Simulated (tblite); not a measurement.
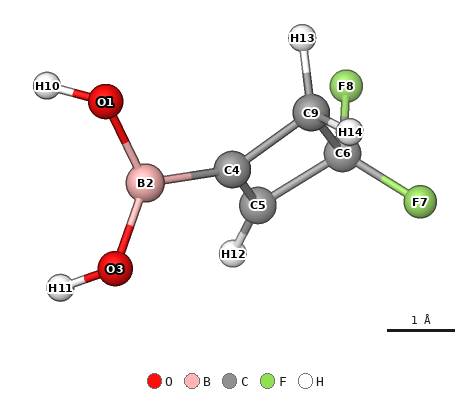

Fig. 1: The input geometry (ball-and-stick view, seen at a tilt; atoms are numbered from 1 in the order of the input).

# Geometry relaxation, with input and output: C4H5BF2O2

The run: geometry relaxation of C4H5BF2O2, SMILES OB(O)C1=CC(F)(F)C1. Method and program: GFN2-xTB geometry optimisation, gas phase (tblite 0.8.0).

It belongs to a series of runs on one base structure; here: H on C replaced by B(OH)2.

**Input file**
```
{"job": {"kind": "relax", "xc": "GFN2-xTB", "basis": "xTB"}, "charge": 0, "multiplicity": 1}
O      2.241900    -0.546000     1.118100
B      1.595200     0.092700    -0.046800
O      2.411300     0.983100    -0.851600
C      0.032700     0.059900    -0.078100
C     -0.806200    -0.159600    -1.070500
C     -1.962800    -0.001900    -0.155400
F     -2.767400     1.095000    -0.363700
F     -2.621600    -1.175600     0.110700
C     -0.982100     0.229000     0.964700
H      2.749300    -1.363400     0.875800
H      2.883200     0.442300    -1.552700
H     -0.767000    -0.365100    -2.138800
H     -1.039700    -0.541200     1.780700
H     -0.967600     1.250400     1.385400
```

The first line tells a small driver script what to run in tblite; the rest is the geometry in Å.

Machine: 1 CPU thread, shared host.

Launch command:
```bash
OMP_NUM_THREADS=1 python <driver script> task.json out
```

**The program's output**
```
step      E/eV     max force
  0    -814.10385    3.254
  1    -814.60712    2.167
  2    -814.83306    1.167
  3    -814.90914    0.839
  4    -815.02072    1.139
  5    -815.10267    1.329
  6    -815.18798    1.070
  7    -815.28999    0.947
  8    -815.39873    0.965
  9    -815.48959    0.845
 10    -815.56812    0.808
 11    -815.59624    1.022
 12    -815.63569    0.558
 13    -815.65875    0.385
 14    -815.68409    0.374
 15    -815.70092    0.319
 16    -815.71846    0.301
 17    -815.72982    0.238
 18    -815.73847    0.255
 19    -815.74845    0.251
 20    -815.76014    0.255
 21    -815.76959    0.235
 22    -815.77502    0.170
 23    -815.77786    0.163
 24    -815.77971    0.121
 25    -815.78190    0.097
 26    -815.78326    0.084
 27    -815.78438    0.075
 28    -815.78521    0.076
 29    -815.78613    0.097
 30    -815.78718    0.106
 31    -815.78839    0.092
 32    -815.78958    0.084
 33    -815.79070    0.094
 34    -815.79176    0.091
 35    -815.79282    0.081
 36    -815.79385    0.076
 37    -815.79483    0.093
 38    -815.79575    0.114
 39    -815.79655    0.105
 40    -815.79717    0.071
 41    -815.79763    0.057
 42    -815.79798    0.054
 43    -815.79832    0.058
 44    -815.79869    0.065
 45    -815.79913    0.061
 46    -815.79969    0.068
 47    -815.80032    0.074
 48    -815.80098    0.070
 49    -815.80157    0.082
 50    -815.80208    0.066
 51    -815.80255    0.054
 52    -815.80297    0.056
 53    -815.80329    0.045
 54    -815.80353    0.048
 55    -815.80372    0.035
 56    -815.80393    0.031
 57    -815.80417    0.034
 58    -815.80438    0.034
 59    -815.80457    0.028
 60    -815.80474    0.028
 61    -815.80491    0.026
 62    -815.80508    0.028
 63    -815.80523    0.032
 64    -815.80540    0.033
 65    -815.80568    0.047
 66    -815.80612    0.054
 67    -815.80671    0.054
 68    -815.80735    0.060
 69    -815.80792    0.066
 70    -815.80844    0.074
 71    -815.80913    0.073
 72    -815.81011    0.089
 73    -815.81088    0.114
 74    -815.81231    0.119
 75    -815.81354    0.096
 76    -815.81517    0.087
 77    -815.81574    0.079
 78    -815.81654    0.063
 79    -815.81689    0.080
 80    -815.81706    0.066
 81    -815.81729    0.031
 82    -815.81742    0.036
 83    -815.81764    0.049
 84    -815.81790    0.053
 85    -815.81838    0.061
 86    -815.81899    0.052
 87    -815.81956    0.044
 88    -815.81984    0.053
 89    -815.81914    0.169
 90    -815.82014    0.042
 91    -815.82027    0.038
 92    -815.82100    0.106
 93    -815.82152    0.052
 94    -815.82226    0.076
 95    -815.82388    0.067
 96    -815.82457    0.124
 97    -815.82498    0.140
 98    -815.82543    0.048
 99    -815.82562    0.042
100    -815.82582    0.035
101    -815.82611    0.037
102    -815.82622    0.023
103    -815.82633    0.020
104    -815.82641    0.016
105    -815.82647    0.017
106    -815.82650    0.015
107    -815.82652    0.017
108    -815.82653    0.016
109    -815.82654    0.015
110    -815.82656    0.013
111    -815.82659    0.016
112    -815.82661    0.018
113    -815.82664    0.014
114    -815.82665    0.006
```

**Trajectory as extended XYZ (Å, eV, eV/Å), 15 of the 115 frames kept, from step=0 to step=114**
```
14
Properties=species:S:1:pos:R:3:forces:R:3 step=0 energy=-814.10385
O     2.2419   -0.5460    1.1181   -0.5760  -0.7160  -2.6390
B     1.5952    0.0927   -0.0468    2.5000   0.7860   1.6000
O     2.4113    0.9831   -0.8516   -0.8040  -2.9920  -0.5340
C     0.0327    0.0599   -0.0781    3.2330  -0.0160  -0.3690
C    -0.8062   -0.1596   -1.0705   -0.9250  -0.0940  -1.7170
C    -1.9628   -0.0019   -0.1554   -0.9570   0.0410   0.4670
F    -2.7674    1.0950   -0.3637   -0.4090  -1.1360  -0.1420
F    -2.6216   -1.1756    0.1107   -1.0110   0.5810  -0.6260
C    -0.9821    0.2290    0.9647   -0.0460   0.4760   2.2340
H     2.7493   -1.3634    0.8758   -0.4970   1.4660   0.4910
H     2.8832    0.4423   -1.5527   -0.5690   1.2520   1.3500
H    -0.7670   -0.3651   -2.1388    0.0720   0.0960   0.5490
H    -1.0397   -0.5412    1.7807    0.2020   0.7600  -0.6840
H    -0.9676    1.2504    1.3854   -0.2150  -0.5050   0.0190
14
Properties=species:S:1:pos:R:3:forces:R:3 step=8 energy=-815.39873
O     2.1045   -0.7562    0.9847    0.1930   0.2210  -0.9190
B     1.6682    0.0957    0.0021   -0.2500  -0.2630  -0.2090
O     2.2669    0.7753   -1.0140   -0.1740  -0.6260   0.3180
C     0.0892    0.1735   -0.0584   -0.0550  -0.2040   0.1840
C    -0.7822   -0.1214   -1.0358   -0.3660   0.0380  -0.0580
C    -1.9852   -0.0191   -0.1374    0.0000   0.1520   0.3790
F    -2.8935    0.9512   -0.3942    0.1600   0.7350  -0.1670
F    -2.8126   -1.0876   -0.0001    0.4330  -0.6020   0.1480
C    -0.9790    0.2739    1.0193    0.0500  -0.1130  -0.6060
H     2.9441   -1.2249    0.9315   -0.0410   0.4690   0.0140
H     3.0668    0.5228   -1.4698    0.3180   0.0110   0.4100
H    -0.7469   -0.3499   -2.0871    0.1620   0.0680   0.1290
H    -0.9257   -0.4896    1.7793   -0.0670  -0.1890   0.1770
H    -1.0154    1.2557    1.4578   -0.3630   0.3040   0.2000
14
Properties=species:S:1:pos:R:3:forces:R:3 step=16 energy=-815.71846
O     2.1126   -0.8284    0.8499    0.2480   0.0950  -0.0250
B     1.6151    0.0009   -0.0918    0.0770   0.0310   0.0740
O     2.2452    0.6330   -1.1032    0.1640  -0.1170   0.1120
C     0.0610    0.1447   -0.0578    0.0140   0.0640   0.0780
C    -0.8240   -0.0932   -1.0307    0.0180  -0.0420  -0.0640
C    -1.9972    0.0133   -0.1143   -0.1150  -0.0110  -0.0150
F    -2.8872    0.9977   -0.3829   -0.1650   0.2480   0.0440
F    -2.7548   -1.1022    0.0221   -0.0970  -0.2150   0.0900
C    -0.9950    0.2911    1.0289   -0.0810  -0.1000  -0.2070
H     3.0489   -1.0306    0.8969   -0.0100   0.0830  -0.1250
H     3.1864    0.5198   -1.2514   -0.0400  -0.0530   0.1350
H    -0.7301   -0.3282   -2.0686   -0.1010   0.0120  -0.1390
H    -0.9530   -0.4814    1.7880   -0.0740  -0.1000   0.0860
H    -1.1285    1.2630    1.4927    0.1620   0.1050  -0.0440
14
Properties=species:S:1:pos:R:3:forces:R:3 step=24 energy=-815.77971
O     2.1804   -0.7921    0.8630    0.0180   0.0270   0.0270
B     1.6126   -0.0075   -0.0801    0.0300  -0.1020  -0.0580
O     2.2839    0.5945   -1.0847    0.0690   0.0160   0.0140
C     0.0441    0.1049   -0.0793    0.0330  -0.0690   0.0290
C    -0.8584   -0.0930   -1.0510    0.0280  -0.0120   0.0070
C    -2.0279    0.0188   -0.1171   -0.0160   0.0160   0.0000
F    -2.9255    1.0119   -0.3405   -0.0420   0.0640  -0.0470
F    -2.7796   -1.1035    0.0437   -0.0240  -0.0300  -0.0370
C    -1.0071    0.2738    1.0086    0.0250  -0.0250  -0.0130
H     3.1253   -0.9511    0.8104   -0.0620   0.0640   0.0190
H     3.2356    0.4719   -1.1287   -0.0920   0.0190   0.0190
H    -0.7892   -0.3047   -2.0993   -0.0700   0.0240  -0.0200
H    -1.0186   -0.4878    1.7825    0.0720  -0.0340   0.0510
H    -1.0762    1.2636    1.4504    0.0310   0.0430   0.0090
14
Properties=species:S:1:pos:R:3:forces:R:3 step=33 energy=-815.79070
O     2.1895   -0.7892    0.8765   -0.0410   0.0380   0.0230
B     1.6068   -0.0438   -0.0885    0.0240  -0.0320  -0.0290
O     2.2785    0.5757   -1.0817   -0.0290   0.0240  -0.0090
C     0.0397    0.0576   -0.0974    0.0240  -0.0300   0.0020
C    -0.8768   -0.0976   -1.0636    0.0130  -0.0060   0.0030
C    -2.0323    0.0250   -0.1172   -0.0250  -0.0100   0.0140
F    -2.9182    1.0306   -0.3385   -0.0120   0.0570   0.0470
F    -2.7968   -1.0896    0.0268   -0.0540  -0.0440   0.0320
C    -0.9940    0.2520    1.0031    0.0360   0.0120  -0.0180
H     3.1420   -0.8852    0.8397    0.0120  -0.0020   0.0360
H     3.2318    0.4845   -1.0947    0.0460   0.0100  -0.0200
H    -0.8493   -0.2816   -2.1190    0.0290  -0.0010  -0.0060
H    -0.9930   -0.4885    1.7992   -0.0340  -0.0660  -0.0580
H    -1.0286    1.2495    1.4333    0.0100   0.0500  -0.0170
14
Properties=species:S:1:pos:R:3:forces:R:3 step=41 energy=-815.79763
O     2.1844   -0.7714    0.8958   -0.0060   0.0160   0.0250
B     1.6074   -0.0689   -0.1030    0.0190   0.0150   0.0020
O     2.2745    0.5633   -1.0908    0.0200   0.0000  -0.0250
C     0.0390    0.0145   -0.1226    0.0010  -0.0070  -0.0230
C    -0.8930   -0.1115   -1.0781   -0.0140   0.0370  -0.0110
C    -2.0355    0.0308   -0.1146   -0.0140  -0.0020   0.0130
F    -2.9022    1.0611   -0.3004    0.0140   0.0290  -0.0280
F    -2.8253   -1.0657    0.0378   -0.0210  -0.0250   0.0030
C    -0.9768    0.2288    0.9893    0.0230  -0.0060  -0.0030
H     3.1405   -0.8370    0.9092   -0.0170   0.0100  -0.0120
H     3.2318    0.5144   -1.0940    0.0010  -0.0100   0.0040
H    -0.8760   -0.2729   -2.1372    0.0010  -0.0350  -0.0110
H    -0.9902   -0.5183    1.7781   -0.0050  -0.0120   0.0090
H    -0.9793    1.2322    1.4084    0.0000  -0.0120   0.0560
14
Properties=species:S:1:pos:R:3:forces:R:3 step=49 energy=-815.80157
O     2.1696   -0.7260    0.9179    0.0420  -0.0180   0.0020
B     1.6067   -0.0644   -0.1166    0.0250   0.0300   0.0300
O     2.2866    0.5448   -1.1101    0.0320  -0.0030  -0.0320
C     0.0374    0.0065   -0.1420   -0.0030  -0.0030  -0.0030
C    -0.9044   -0.1173   -1.0882   -0.0140  -0.0210   0.0210
C    -2.0376    0.0390   -0.1143    0.0010   0.0090   0.0250
F    -2.8807    1.0899   -0.2947    0.0230   0.0210  -0.0070
F    -2.8536   -1.0389    0.0417    0.0070  -0.0030  -0.0120
C    -0.9663    0.2097    0.9842    0.0070  -0.0030  -0.0030
H     3.1253   -0.8003    0.9408   -0.0270   0.0260   0.0000
H     3.2460    0.5186   -1.0948   -0.0720  -0.0330   0.0200
H    -0.8970   -0.3000   -2.1449   -0.0070   0.0160   0.0120
H    -0.9854   -0.5573    1.7547    0.0220  -0.0360  -0.0310
H    -0.9473    1.1950    1.4442   -0.0380   0.0170  -0.0190
14
Properties=species:S:1:pos:R:3:forces:R:3 step=57 energy=-815.80417
O     2.1675   -0.6943    0.9311    0.0040   0.0140  -0.0020
B     1.6051   -0.0576   -0.1202    0.0180  -0.0050   0.0120
O     2.2890    0.5253   -1.1268    0.0100   0.0020   0.0050
C     0.0370    0.0056   -0.1511   -0.0110  -0.0110  -0.0080
C    -0.9107   -0.1239   -1.0907   -0.0180  -0.0290   0.0010
C    -2.0379    0.0419   -0.1124    0.0010   0.0190   0.0130
F    -2.8530    1.1155   -0.2902   -0.0070   0.0120   0.0060
F    -2.8795   -1.0161    0.0408    0.0170   0.0060  -0.0120
C    -0.9604    0.1942    0.9820    0.0000  -0.0130  -0.0120
H     3.1231   -0.7558    0.9616    0.0000   0.0130  -0.0010
H     3.2467    0.5011   -1.0884   -0.0080  -0.0180  -0.0220
H    -0.9165   -0.3095   -2.1462    0.0210   0.0180  -0.0130
H    -0.9683   -0.5971    1.7269   -0.0060   0.0020   0.0260
H    -0.9428    1.1702    1.4614   -0.0220  -0.0100   0.0090
14
Properties=species:S:1:pos:R:3:forces:R:3 step=65 energy=-815.80568
O     2.1705   -0.6698    0.9436    0.0240   0.0300  -0.0140
B     1.6056   -0.0511   -0.1175    0.0160  -0.0380  -0.0010
O     2.2887    0.5120   -1.1362    0.0150  -0.0160  -0.0040
C     0.0364    0.0019   -0.1490   -0.0130   0.0270   0.0000
C    -0.9097   -0.1282   -1.0904   -0.0100   0.0310   0.0090
C    -2.0392    0.0415   -0.1137    0.0100   0.0110   0.0190
F    -2.8379    1.1300   -0.2833    0.0090  -0.0170  -0.0130
F    -2.8974   -1.0039    0.0291    0.0250   0.0030  -0.0100
C    -0.9630    0.1804    0.9843   -0.0050  -0.0140  -0.0030
H     3.1271   -0.7210    0.9719   -0.0080   0.0020   0.0110
H     3.2471    0.4716   -1.1124   -0.0470  -0.0010   0.0020
H    -0.9084   -0.2987   -2.1490    0.0010   0.0000   0.0080
H    -0.9665   -0.6157    1.7240   -0.0300  -0.0200   0.0080
H    -0.9540    1.1503    1.4764    0.0110   0.0020  -0.0110
14
Properties=species:S:1:pos:R:3:forces:R:3 step=73 energy=-815.81088
O     2.2066   -0.4992    1.0180    0.0030   0.0430  -0.0850
B     1.6086   -0.0578   -0.1135    0.0340  -0.0040   0.0420
O     2.2603    0.3733   -1.2171    0.0040  -0.0880   0.0640
C     0.0389   -0.0291   -0.1294   -0.0420  -0.0810   0.0400
C    -0.9009   -0.0997   -1.0838    0.0400   0.0240  -0.0360
C    -2.0370    0.0602   -0.1168   -0.0020  -0.0230  -0.0370
F    -2.7789    1.1951   -0.2553    0.0260  -0.0730   0.0520
F    -2.9453   -0.9494   -0.0489    0.0140   0.0150   0.0230
C    -0.9727    0.0979    1.0014   -0.0750   0.0710   0.0050
H     3.1649   -0.5089    1.0429   -0.0260  -0.0080  -0.0040
H     3.2191    0.3354   -1.2121   -0.0480   0.0250   0.0030
H    -0.8920   -0.2222   -2.1472    0.0120   0.0210  -0.0630
H    -1.0288   -0.7367    1.6994    0.0600   0.0460  -0.0850
H    -0.9434    1.0405    1.5401    0.0020   0.0310   0.0820
14
Properties=species:S:1:pos:R:3:forces:R:3 step=81 energy=-815.81729
O     2.2440   -0.3987    1.0523   -0.0300   0.0030  -0.0050
B     1.6087   -0.0681   -0.0938    0.0000   0.0260   0.0020
O     2.2242    0.2545   -1.2523    0.0160  -0.0190  -0.0020
C     0.0389   -0.0309   -0.0990   -0.0070  -0.0120   0.0070
C    -0.8798   -0.0652   -1.0767    0.0110   0.0240   0.0050
C    -2.0343    0.0717   -0.1260    0.0060  -0.0050  -0.0080
F    -2.7798    1.2037   -0.2443    0.0070  -0.0110   0.0190
F    -2.9393   -0.9429   -0.0969    0.0110  -0.0060   0.0080
C    -0.9930    0.0803    1.0143   -0.0150  -0.0060  -0.0160
H     3.2023   -0.4152    1.0453   -0.0260   0.0030  -0.0070
H     3.1824    0.2474   -1.2709    0.0050  -0.0100   0.0040
H    -0.8446   -0.1541   -2.1446   -0.0040   0.0100   0.0060
H    -1.0603   -0.7816    1.6742    0.0220   0.0090   0.0020
H    -0.9701    0.9988    1.5963    0.0050  -0.0040  -0.0150
14
Properties=species:S:1:pos:R:3:forces:R:3 step=90 energy=-815.82014
O     2.2339   -0.2479    1.0839    0.0160  -0.0140   0.0150
B     1.6047   -0.0760   -0.0984   -0.0050   0.0260  -0.0320
O     2.2283    0.1099   -1.2827   -0.0050   0.0080  -0.0070
C     0.0371   -0.0528   -0.1069    0.0050   0.0120  -0.0050
C    -0.8832   -0.0355   -1.0831   -0.0130   0.0040  -0.0090
C    -2.0330    0.0797   -0.1235    0.0010  -0.0040  -0.0070
F    -2.7504    1.2341   -0.1873   -0.0210  -0.0080  -0.0050
F    -2.9608   -0.9132   -0.1361    0.0070  -0.0130   0.0110
C    -0.9897    0.0259    1.0125    0.0020   0.0070  -0.0080
H     3.1918   -0.2520    1.0738    0.0060   0.0000   0.0320
H     3.1862    0.1407   -1.2879    0.0040  -0.0330   0.0040
H    -0.8499   -0.0794   -2.1536   -0.0090   0.0140   0.0010
H    -1.0620   -0.8574    1.6421    0.0040   0.0000  -0.0040
H    -0.9535    0.9234    1.6250    0.0080   0.0010   0.0140
14
Properties=species:S:1:pos:R:3:forces:R:3 step=98 energy=-815.82543
O     2.2191   -0.0635    1.0941    0.0160   0.0000   0.0290
B     1.6019   -0.0566   -0.1076   -0.0090  -0.0180   0.0220
O     2.2354   -0.0833   -1.2989    0.0300   0.0020  -0.0320
C     0.0366   -0.0133   -0.1207   -0.0120  -0.0010  -0.0130
C    -0.8889    0.0499   -1.0905    0.0290   0.0200   0.0090
C    -2.0355    0.0766   -0.1195    0.0020   0.0030   0.0010
F    -2.8008    1.2007   -0.1208   -0.0140   0.0100   0.0090
F    -2.9222   -0.9525   -0.1770    0.0160  -0.0050  -0.0060
C    -0.9824   -0.0063    1.0067   -0.0080   0.0090  -0.0150
H     3.1768   -0.0886    1.1039   -0.0060   0.0010   0.0070
H     3.1931   -0.1070   -1.2878    0.0270  -0.0010  -0.0270
H    -0.8516    0.0923   -2.1612   -0.0430  -0.0200   0.0090
H    -1.0319   -0.9142    1.6021   -0.0080  -0.0150  -0.0050
H    -0.9503    0.8652    1.6552   -0.0220   0.0160   0.0120
14
Properties=species:S:1:pos:R:3:forces:R:3 step=106 energy=-815.82650
O     2.2166   -0.0597    1.0968    0.0050   0.0040   0.0090
B     1.6054   -0.0556   -0.1084   -0.0070  -0.0080   0.0000
O     2.2434   -0.0922   -1.2981    0.0030   0.0040  -0.0130
C     0.0382   -0.0039   -0.1246   -0.0080   0.0020  -0.0100
C    -0.8905    0.0614   -1.0916    0.0060   0.0010   0.0140
C    -2.0350    0.0791   -0.1185    0.0000  -0.0040  -0.0040
F    -2.8136    1.1940   -0.1139   -0.0020   0.0050   0.0050
F    -2.9093   -0.9606   -0.1788   -0.0020  -0.0050  -0.0050
C    -0.9803   -0.0016    1.0049    0.0010   0.0010  -0.0030
H     3.1741   -0.0864    1.1131   -0.0020  -0.0040   0.0010
H     3.2013   -0.1221   -1.2929    0.0010   0.0000   0.0030
H    -0.8678    0.0953   -2.1628    0.0020  -0.0010  -0.0010
H    -1.0280   -0.9146    1.5934    0.0030   0.0020   0.0050
H    -0.9551    0.8663    1.6591    0.0000   0.0020   0.0000
14
Properties=species:S:1:pos:R:3:forces:R:3 step=114 energy=-815.82665
O     2.2151   -0.0916    1.0967    0.0000   0.0010   0.0000
B     1.6053   -0.0547   -0.1088   -0.0030  -0.0030   0.0010
O     2.2443   -0.0634   -1.2986    0.0030  -0.0010  -0.0010
C     0.0382    0.0014   -0.1250    0.0000   0.0010   0.0030
C    -0.8908    0.0588   -1.0918    0.0000   0.0010   0.0010
C    -2.0353    0.0761   -0.1188   -0.0010  -0.0010   0.0040
F    -2.8231    1.1846   -0.1184    0.0000   0.0020  -0.0050
F    -2.9009   -0.9712   -0.1748   -0.0020  -0.0030   0.0040
C    -0.9796    0.0102    1.0049    0.0010   0.0020   0.0020
H     3.1723   -0.1247    1.1137   -0.0010  -0.0010   0.0000
H     3.2019   -0.1001   -1.2919    0.0030   0.0020  -0.0010
H    -0.8681    0.0831   -2.1631    0.0000   0.0030  -0.0050
H    -1.0219   -0.8954    1.6051   -0.0010   0.0010  -0.0010
H    -0.9582    0.8864    1.6485    0.0000  -0.0030  -0.0010
```

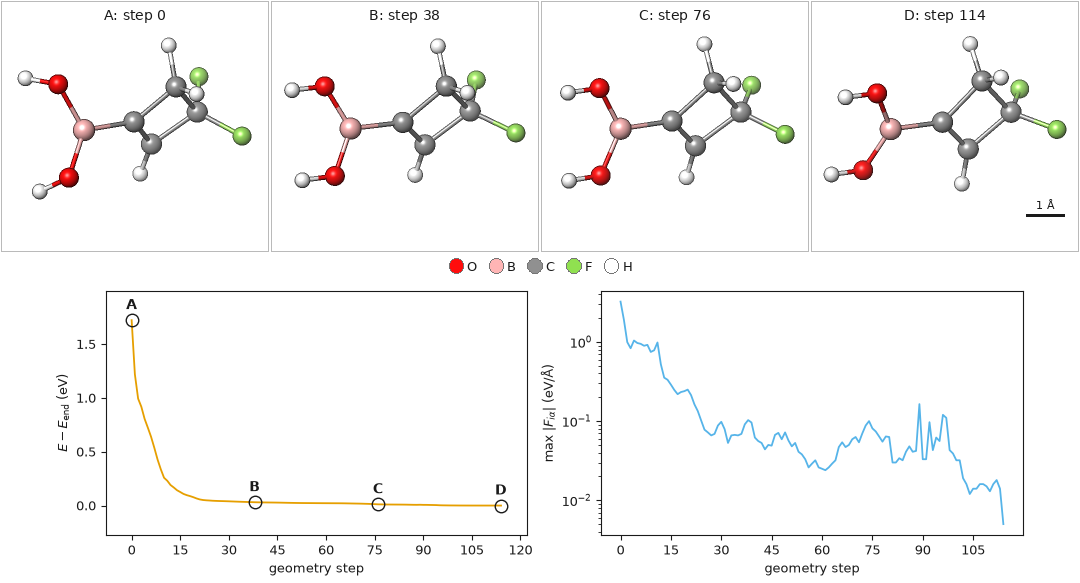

Fig. 2: Frames of the relaxation (ball-and-stick view, seen at a tilt) above the curves, on which the letters mark them (steps are counted from 0).

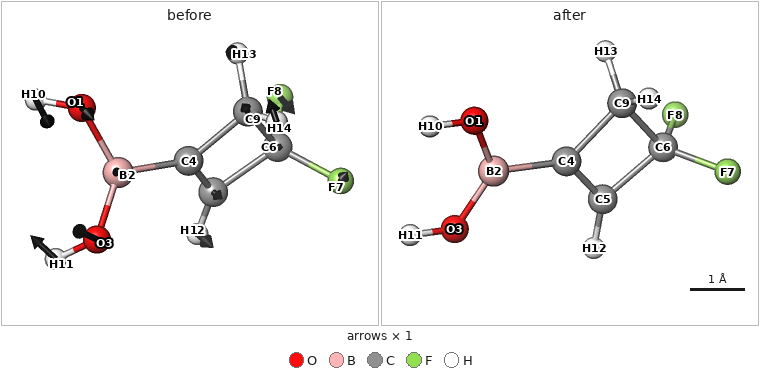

Fig. 3: Before (left) and after (right) the relaxation, at one scale (ball-and-stick view, seen at a tilt). The black arrows give the displacements, at true length. After 114 geometry steps the energy has fallen by 1.723 eV. Largest force component: 3.2 eV/Å at the start, 0.005 eV/Å at the end. The atom that moves furthest after the best rigid fit is H10 (1.32 Å). By element the largest moves are H 1.32 Å, O 1.12 Å, F 0.46 Å, C 0.25 Å, B 0.15 Å. Distances before and after: O1–B2 1.478 → 1.351 Å, B2–O3 1.451 → 1.351 Å, C4–C9 1.465 → 1.521 Å, O3–H11 1.003 → 0.958 Å. Among the angles that change: F7–C6–F8 115.5° → 105.0°, B2–O3–H11 108.7° → 117.8°, F8–C6–C9 107.4° → 115.6°. (Atoms are counted from 1 in the order of the input.)

**Key numbers**

```tsv
quantity	value
outcome	converged
total energy	−815.8267 eV
wall time	0.65 s
peak memory	0.18 GiB
```

Hardware used: one thread of Arm Neoverse V1. The machine was shared with other jobs.
